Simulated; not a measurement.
**Molecular dynamics, with input and output: AlNH5F (part 1 of 3)**

System: AlNH5F.
Method: RKS r2SCANh/def2-SVP.

It belongs to a series of runs on one base structure; here: dynamics from the highest image of the converged band. Figures and captions count atoms from 1; the log counts them from 0 in places.

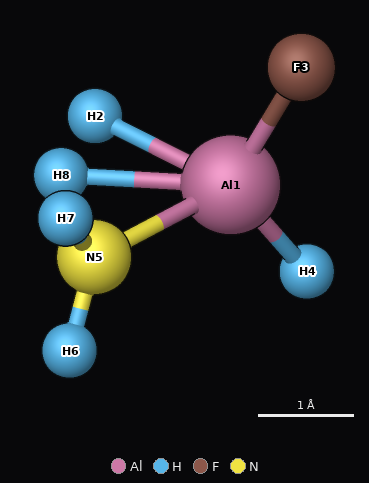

Figure 1. The starting structure (ball-and-stick view, seen at a tilt; atoms are numbered from 1 in the order of the input). Sticks mark near contacts.

**Input file**
```yaml
crystal:
  periodic: [false, false, false]
  atoms:
    - { symbol: Al, position_ang: [0.038655, -0.347875, -0.009394] }
    - { symbol: H, position_ang: [-0.170746, 0.034488, 1.743732] }
    - { symbol: F, position_ang: [1.553191, 0.200994, -0.444064] }
    - { symbol: H, position_ang: [-1.250219, 0.075929, -0.80733] }
    - { symbol: "N", position_ang: [0.086357, -2.062189, 0.774859] }
    - { symbol: H, position_ang: [-0.629486, -2.775332, 0.660201] }
    - { symbol: H, position_ang: [0.97888, -2.509616, 0.973314] }
    - { symbol: H, position_ang: [-0.126134, -0.962499, 1.666382] }
basis:
  gaussian: { orbitals: def2-SVP }
hamiltonian:
  xc: r2scanh
md:
  timestep: 0.5
  n_steps: 200
  ensemble: nve
  temperature: 300.0
  initial_velocities: maxwell_boltzmann
  seed: 3986
```

Launched with:
```bash
dft run input.yaml --threads 2 --pin off --max-ram 3072MiB --backend cpu --events-out ev --progress --plain --runs-dir out
```

**Output**
```
Engine: dft, aarch64-unknown-linux-gnu
Functional definition: r2SCANh
  parameter a = 0.1
  parameter k0 = 0.174
  parameter k1 = 0.065
  parameter a1 = 4.9479
  exchange = (1 - a)*r2scan_x(k0 = k0, k1 = k1, a1 = a1) + a*exact_x
  correlation = r2scan_c
740 factors; integrals over basis functions are off by at most 3.3e-4 eV
mean field evaluation 1: about -10871.6454 eV, gradient 6.0e1 eV
mean field evaluation 2: about -10859.4333 eV, gradient 9.5e1 eV
mean field evaluation 4: about -10878.2428 eV, gradient 1.2e0 eV
mean field evaluation 8: about -10878.2525 eV, gradient 1.6e-2 eV
mean field -10878.25247188 eV, -399.7684047972 hartree, gradient 5.1e-5 eV, S^2 0.000000; 0 other end points of the search recorded, 0 dependent functions left out
the calculation of the forces begins
reference -10878.25248230 eV, -399.7684051800 hartree; 17, 17 occupied and 54, 54 virtual orbitals, 740 factors
md step     0: t =     0.00 fs  T =   300.0 K  F+E_penalty+E_count = -10878.25247188 eV  E_kin = 0.232668 eV  conserved = -10878.01980388 eV  (22 SCF iters)
these checks for a lower state are left out or cut short: starts, cluster_reference, orbital_swaps, neighbouring_geometries, increment
740 factors; integrals over basis functions are off by at most 3.1e-4 eV
mean field evaluation 16: about -10878.2442 eV, gradient 4.4e-2 eV
mean field -10878.24420821 eV, -399.7681011130 hartree, gradient 4.1e-5 eV, S^2 0.000000; 0 other end points of the search recorded, 0 dependent functions left out
the calculation of the forces begins
reference -10878.24421863 eV, -399.7681014958 hartree; 17, 17 occupied and 54, 54 virtual orbitals, 740 factors
md step     1: t =     0.50 fs  T =   289.5 K  F+E_penalty+E_count = -10878.24420821 eV  E_kin = 0.224520 eV  conserved = -10878.01968838 eV  (24 SCF iters)
[... from here on the SCF iterations and repeated set-up lines of each step are left out, up to the last step ...]
md step     2: t =     1.00 fs  T =   261.7 K  F+E_penalty+E_count = -10878.22210621 eV  E_kin = 0.202960 eV  conserved = -10878.01914576 eV  (24 SCF iters)
md step     3: t =     1.50 fs  T =   227.5 K  F+E_penalty+E_count = -10878.19485975 eV  E_kin = 0.176447 eV  conserved = -10878.01841300 eV  (24 SCF iters)
md step     4: t =     2.00 fs  T =   201.0 K  F+E_penalty+E_count = -10878.17378539 eV  E_kin = 0.155853 eV  conserved = -10878.01793192 eV  (25 SCF iters)
md step     5: t =     2.50 fs  T =   191.1 K  F+E_penalty+E_count = -10878.16621724 eV  E_kin = 0.148200 eV  conserved = -10878.01801703 eV  (25 SCF iters)
md step     6: t =     3.00 fs  T =   196.4 K  F+E_penalty+E_count = -10878.17091515 eV  E_kin = 0.152348 eV  conserved = -10878.01856747 eV  (25 SCF iters)
md step     7: t =     3.50 fs  T =   206.7 K  F+E_penalty+E_count = -10878.17951400 eV  E_kin = 0.160344 eV  conserved = -10878.01917042 eV  (25 SCF iters)
md step     8: t =     4.00 fs  T =   210.3 K  F+E_penalty+E_count = -10878.18258378 eV  E_kin = 0.163119 eV  conserved = -10878.01946439 eV  (25 SCF iters)
md step     9: t =     4.50 fs  T =   200.9 K  F+E_penalty+E_count = -10878.17515502 eV  E_kin = 0.155797 eV  conserved = -10878.01935846 eV  (25 SCF iters)
md step    10: t =     5.00 fs  T =   179.7 K  F+E_penalty+E_count = -10878.15836804 eV  E_kin = 0.139386 eV  conserved = -10878.01898195 eV  (25 SCF iters)
md step    11: t =     5.50 fs  T =   153.7 K  F+E_penalty+E_count = -10878.13771967 eV  E_kin = 0.119188 eV  conserved = -10878.01853171 eV  (25 SCF iters)
md step    12: t =     6.00 fs  T =   131.4 K  F+E_penalty+E_count = -10878.12008238 eV  E_kin = 0.101914 eV  conserved = -10878.01816834 eV  (25 SCF iters)
md step    13: t =     6.50 fs  T =   120.1 K  F+E_penalty+E_count = -10878.11113028 eV  E_kin = 0.093144 eV  conserved = -10878.01798652 eV  (22 SCF iters)
md step    14: t =     7.00 fs  T =   123.4 K  F+E_penalty+E_count = -10878.11373941 eV  E_kin = 0.095715 eV  conserved = -10878.01802425 eV  (21 SCF iters)
md step    15: t =     7.50 fs  T =   140.6 K  F+E_penalty+E_count = -10878.12731869 eV  E_kin = 0.109044 eV  conserved = -10878.01827429 eV  (25 SCF iters)
md step    16: t =     8.00 fs  T =   166.6 K  F+E_penalty+E_count = -10878.14792473 eV  E_kin = 0.129238 eV  conserved = -10878.01868638 eV  (25 SCF iters)
md step    17: t =     8.50 fs  T =   193.4 K  F+E_penalty+E_count = -10878.16913799 eV  E_kin = 0.149983 eV  conserved = -10878.01915529 eV  (24 SCF iters)
md step    18: t =     9.00 fs  T =   211.9 K  F+E_penalty+E_count = -10878.18382850 eV  E_kin = 0.164314 eV  conserved = -10878.01951406 eV  (23 SCF iters)
md step    19: t =     9.50 fs  T =   215.7 K  F+E_penalty+E_count = -10878.18683770 eV  E_kin = 0.167275 eV  conserved = -10878.01956283 eV  (24 SCF iters)
md step    20: t =    10.00 fs  T =   204.8 K  F+E_penalty+E_count = -10878.17800888 eV  E_kin = 0.158835 eV  conserved = -10878.01917385 eV  (24 SCF iters)
md step    21: t =    10.50 fs  T =   187.6 K  F+E_penalty+E_count = -10878.16390941 eV  E_kin = 0.145463 eV  conserved = -10878.01844610 eV  (24 SCF iters)
md step    22: t =    11.00 fs  T =   178.3 K  F+E_penalty+E_count = -10878.15604039 eV  E_kin = 0.138284 eV  conserved = -10878.01775599 eV  (24 SCF iters)
md step    23: t =    11.50 fs  T =   190.2 K  F+E_penalty+E_count = -10878.16507486 eV  E_kin = 0.147543 eV  conserved = -10878.01753145 eV  (24 SCF iters)
md step    24: t =    12.00 fs  T =   227.8 K  F+E_penalty+E_count = -10878.19455985 eV  E_kin = 0.176675 eV  conserved = -10878.01788515 eV  (24 SCF iters)
md step    25: t =    12.50 fs  T =   284.7 K  F+E_penalty+E_count = -10878.23928581 eV  E_kin = 0.220769 eV  conserved = -10878.01851705 eV  (23 SCF iters)
md step    26: t =    13.00 fs  T =   349.0 K  F+E_penalty+E_count = -10878.28967419 eV  E_kin = 0.270659 eV  conserved = -10878.01901471 eV  (23 SCF iters)
md step    27: t =    13.50 fs  T =   411.1 K  F+E_penalty+E_count = -10878.33798796 eV  E_kin = 0.318798 eV  conserved = -10878.01918985 eV  (23 SCF iters)
md step    28: t =    14.00 fs  T =   467.2 K  F+E_penalty+E_count = -10878.38145424 eV  E_kin = 0.362310 eV  conserved = -10878.01914471 eV  (23 SCF iters)
md step    29: t =    14.50 fs  T =   518.3 K  F+E_penalty+E_count = -10878.42109501 eV  E_kin = 0.401974 eV  conserved = -10878.01912055 eV  (23 SCF iters)
md step    30: t =    15.00 fs  T =   566.1 K  F+E_penalty+E_count = -10878.45833584 eV  E_kin = 0.439030 eV  conserved = -10878.01930623 eV  (23 SCF iters)
md step    31: t =    15.50 fs  T =   609.3 K  F+E_penalty+E_count = -10878.49224780 eV  E_kin = 0.472558 eV  conserved = -10878.01968962 eV  (23 SCF iters)
md step    32: t =    16.00 fs  T =   644.3 K  F+E_penalty+E_count = -10878.51967797 eV  E_kin = 0.499696 eV  conserved = -10878.01998192 eV  (23 SCF iters)
md step    33: t =    16.50 fs  T =   669.8 K  F+E_penalty+E_count = -10878.53921629 eV  E_kin = 0.519470 eV  conserved = -10878.01974651 eV  (24 SCF iters)
md step    34: t =    17.00 fs  T =   693.7 K  F+E_penalty+E_count = -10878.55686278 eV  E_kin = 0.538011 eV  conserved = -10878.01885158 eV  (24 SCF iters)
md step    35: t =    17.50 fs  T =   733.6 K  F+E_penalty+E_count = -10878.58689569 eV  E_kin = 0.568937 eV  conserved = -10878.01795885 eV  (24 SCF iters)
md step    36: t =    18.00 fs  T =   804.4 K  F+E_penalty+E_count = -10878.64203198 eV  E_kin = 0.623897 eV  conserved = -10878.01813464 eV  (24 SCF iters)
md step    37: t =    18.50 fs  T =   901.8 K  F+E_penalty+E_count = -10878.71900343 eV  E_kin = 0.699420 eV  conserved = -10878.01958341 eV  (24 SCF iters)
md step    38: t =    19.00 fs  T =   999.5 K  F+E_penalty+E_count = -10878.79641728 eV  E_kin = 0.775208 eV  conserved = -10878.02120902 eV  (25 SCF iters)
md step    39: t =    19.50 fs  T =  1068.2 K  F+E_penalty+E_count = -10878.85024218 eV  E_kin = 0.828439 eV  conserved = -10878.02180329 eV  (22 SCF iters)
md step    40: t =    20.00 fs  T =  1095.8 K  F+E_penalty+E_count = -10878.87101990 eV  E_kin = 0.849831 eV  conserved = -10878.02118917 eV  (24 SCF iters)
md step    41: t =    20.50 fs  T =  1091.9 K  F+E_penalty+E_count = -10878.86692782 eV  E_kin = 0.846850 eV  conserved = -10878.02007826 eV  (24 SCF iters)
md step    42: t =    21.00 fs  T =  1076.4 K  F+E_penalty+E_count = -10878.85400401 eV  E_kin = 0.834781 eV  conserved = -10878.01922259 eV  (24 SCF iters)
md step    43: t =    21.50 fs  T =  1065.5 K  F+E_penalty+E_count = -10878.84521949 eV  E_kin = 0.826358 eV  conserved = -10878.01886162 eV  (23 SCF iters)
md step    44: t =    22.00 fs  T =  1067.4 K  F+E_penalty+E_count = -10878.84661415 eV  E_kin = 0.827833 eV  conserved = -10878.01878102 eV  (23 SCF iters)
md step    45: t =    22.50 fs  T =  1084.7 K  F+E_penalty+E_count = -10878.85997322 eV  E_kin = 0.841256 eV  conserved = -10878.01871730 eV  (23 SCF iters)
md step    46: t =    23.00 fs  T =  1119.1 K  F+E_penalty+E_count = -10878.88654789 eV  E_kin = 0.867941 eV  conserved = -10878.01860694 eV  (23 SCF iters)
md step    47: t =    23.50 fs  T =  1172.6 K  F+E_penalty+E_count = -10878.92799492 eV  E_kin = 0.909402 eV  conserved = -10878.01859298 eV  (23 SCF iters)
md step    48: t =    24.00 fs  T =  1244.9 K  F+E_penalty+E_count = -10878.98439428 eV  E_kin = 0.965525 eV  conserved = -10878.01886918 eV  (22 SCF iters)
md step    49: t =    24.50 fs  T =  1330.4 K  F+E_penalty+E_count = -10879.05137989 eV  E_kin = 1.031810 eV  conserved = -10878.01957032 eV  (23 SCF iters)
md step    50: t =    25.00 fs  T =  1415.4 K  F+E_penalty+E_count = -10879.11839273 eV  E_kin = 1.097761 eV  conserved = -10878.02063126 eV  (22 SCF iters)
md step    51: t =    25.50 fs  T =  1480.6 K  F+E_penalty+E_count = -10879.16998447 eV  E_kin = 1.148297 eV  conserved = -10878.02168740 eV  (22 SCF iters)
md step    52: t =    26.00 fs  T =  1508.2 K  F+E_penalty+E_count = -10879.19174182 eV  E_kin = 1.169694 eV  conserved = -10878.02204734 eV  (21 SCF iters)
md step    53: t =    26.50 fs  T =  1495.0 K  F+E_penalty+E_count = -10879.18054835 eV  E_kin = 1.159473 eV  conserved = -10878.02107504 eV  (21 SCF iters)
md step    54: t =    27.00 fs  T =  1461.9 K  F+E_penalty+E_count = -10879.15290074 eV  E_kin = 1.133814 eV  conserved = -10878.01908625 eV  (22 SCF iters)
md step    55: t =    27.50 fs  T =  1445.6 K  F+E_penalty+E_count = -10879.13886112 eV  E_kin = 1.121122 eV  conserved = -10878.01773880 eV  (22 SCF iters)
md step    56: t =    28.00 fs  T =  1469.2 K  F+E_penalty+E_count = -10879.15794696 eV  E_kin = 1.139430 eV  conserved = -10878.01851678 eV  (22 SCF iters)
md step    57: t =    28.50 fs  T =  1519.1 K  F+E_penalty+E_count = -10879.19887191 eV  E_kin = 1.178148 eV  conserved = -10878.02072364 eV  (22 SCF iters)
md step    58: t =    29.00 fs  T =  1556.5 K  F+E_penalty+E_count = -10879.22941947 eV  E_kin = 1.207170 eV  conserved = -10878.02224987 eV  (22 SCF iters)
md step    59: t =    29.50 fs  T =  1552.5 K  F+E_penalty+E_count = -10879.22609617 eV  E_kin = 1.204078 eV  conserved = -10878.02201806 eV  (22 SCF iters)
md step    60: t =    30.00 fs  T =  1508.3 K  F+E_penalty+E_count = -10879.19043367 eV  E_kin = 1.169755 eV  conserved = -10878.02067875 eV  (22 SCF iters)
md step    61: t =    30.50 fs  T =  1445.9 K  F+E_penalty+E_count = -10879.14085503 eV  E_kin = 1.121418 eV  conserved = -10878.01943677 eV  (23 SCF iters)
md step    62: t =    31.00 fs  T =  1388.2 K  F+E_penalty+E_count = -10879.09553469 eV  E_kin = 1.076654 eV  conserved = -10878.01888050 eV  (22 SCF iters)
md step    63: t =    31.50 fs  T =  1346.6 K  F+E_penalty+E_count = -10879.06321860 eV  E_kin = 1.044392 eV  conserved = -10878.01882644 eV  (23 SCF iters)
md step    64: t =    32.00 fs  T =  1323.2 K  F+E_penalty+E_count = -10879.04510983 eV  E_kin = 1.026246 eV  conserved = -10878.01886415 eV  (24 SCF iters)
md step    65: t =    32.50 fs  T =  1317.4 K  F+E_penalty+E_count = -10879.04054666 eV  E_kin = 1.021726 eV  conserved = -10878.01882115 eV  (23 SCF iters)
md step    66: t =    33.00 fs  T =  1329.2 K  F+E_penalty+E_count = -10879.04967974 eV  E_kin = 1.030872 eV  conserved = -10878.01880729 eV  (22 SCF iters)
md step    67: t =    33.50 fs  T =  1357.8 K  F+E_penalty+E_count = -10879.07208397 eV  E_kin = 1.053050 eV  conserved = -10878.01903444 eV  (23 SCF iters)
md step    68: t =    34.00 fs  T =  1397.9 K  F+E_penalty+E_count = -10879.10376741 eV  E_kin = 1.084126 eV  conserved = -10878.01964135 eV  (23 SCF iters)
md step    69: t =    34.50 fs  T =  1437.3 K  F+E_penalty+E_count = -10879.13529027 eV  E_kin = 1.114726 eV  conserved = -10878.02056438 eV  (23 SCF iters)
md step    70: t =    35.00 fs  T =  1459.1 K  F+E_penalty+E_count = -10879.15303688 eV  E_kin = 1.131597 eV  conserved = -10878.02144003 eV  (24 SCF iters)
md step    71: t =    35.50 fs  T =  1448.4 K  F+E_penalty+E_count = -10879.14497187 eV  E_kin = 1.123336 eV  conserved = -10878.02163537 eV  (23 SCF iters)
md step    72: t =    36.00 fs  T =  1404.5 K  F+E_penalty+E_count = -10879.10991524 eV  E_kin = 1.089255 eV  conserved = -10878.02066068 eV  (23 SCF iters)
md step    73: t =    36.50 fs  T =  1347.1 K  F+E_penalty+E_count = -10879.06375315 eV  E_kin = 1.044789 eV  conserved = -10878.01896425 eV  (23 SCF iters)
md step    74: t =    37.00 fs  T =  1307.0 K  F+E_penalty+E_count = -10879.03174756 eV  E_kin = 1.013657 eV  conserved = -10878.01809077 eV  (23 SCF iters)
md step    75: t =    37.50 fs  T =  1298.7 K  F+E_penalty+E_count = -10879.02636525 eV  E_kin = 1.007218 eV  conserved = -10878.01914769 eV  (23 SCF iters)
md step    76: t =    38.00 fs  T =  1303.8 K  F+E_penalty+E_count = -10879.03235358 eV  E_kin = 1.011144 eV  conserved = -10878.02120921 eV  (22 SCF iters)
md step    77: t =    38.50 fs  T =  1286.2 K  F+E_penalty+E_count = -10879.01986162 eV  E_kin = 0.997562 eV  conserved = -10878.02229996 eV  (23 SCF iters)
md step    78: t =    39.00 fs  T =  1225.7 K  F+E_penalty+E_count = -10878.97224926 eV  E_kin = 0.950632 eV  conserved = -10878.02161707 eV  (23 SCF iters)
md step    79: t =    39.50 fs  T =  1132.2 K  F+E_penalty+E_count = -10878.89815530 eV  E_kin = 0.878099 eV  conserved = -10878.02005617 eV  (24 SCF iters)
md step    80: t =    40.00 fs  T =  1032.3 K  F+E_penalty+E_count = -10878.81951701 eV  E_kin = 0.800578 eV  conserved = -10878.01893912 eV  (23 SCF iters)
md step    81: t =    40.50 fs  T =   946.4 K  F+E_penalty+E_count = -10878.75270641 eV  E_kin = 0.733973 eV  conserved = -10878.01873296 eV  (24 SCF iters)
md step    82: t =    41.00 fs  T =   879.6 K  F+E_penalty+E_count = -10878.70116581 eV  E_kin = 0.682181 eV  conserved = -10878.01898503 eV  (23 SCF iters)
md step    83: t =    41.50 fs  T =   827.9 K  F+E_penalty+E_count = -10878.66121237 eV  E_kin = 0.642083 eV  conserved = -10878.01912950 eV  (23 SCF iters)
md step    84: t =    42.00 fs  T =   788.0 K  F+E_penalty+E_count = -10878.63015369 eV  E_kin = 0.611123 eV  conserved = -10878.01903069 eV  (23 SCF iters)
md step    85: t =    42.50 fs  T =   760.4 K  F+E_penalty+E_count = -10878.60864155 eV  E_kin = 0.589733 eV  conserved = -10878.01890839 eV  (23 SCF iters)
md step    86: t =    43.00 fs  T =   746.2 K  F+E_penalty+E_count = -10878.59776704 eV  E_kin = 0.578730 eV  conserved = -10878.01903688 eV  (24 SCF iters)
md step    87: t =    43.50 fs  T =   742.2 K  F+E_penalty+E_count = -10878.59513021 eV  E_kin = 0.575587 eV  conserved = -10878.01954277 eV  (24 SCF iters)
md step    88: t =    44.00 fs  T =   738.5 K  F+E_penalty+E_count = -10878.59309034 eV  E_kin = 0.572781 eV  conserved = -10878.02030916 eV  (24 SCF iters)
md step    89: t =    44.50 fs  T =   721.9 K  F+E_penalty+E_count = -10878.58078294 eV  E_kin = 0.559846 eV  conserved = -10878.02093650 eV  (24 SCF iters)
```

Time and hardware: the r2SCANh/def2-SVP dynamics run behind this (8 atoms in its input) needed 4.8 min of wall time on 2 threads of Arm Neoverse V2, with a peak memory of 0.14 GiB. The host was shared, and the program was a development build.
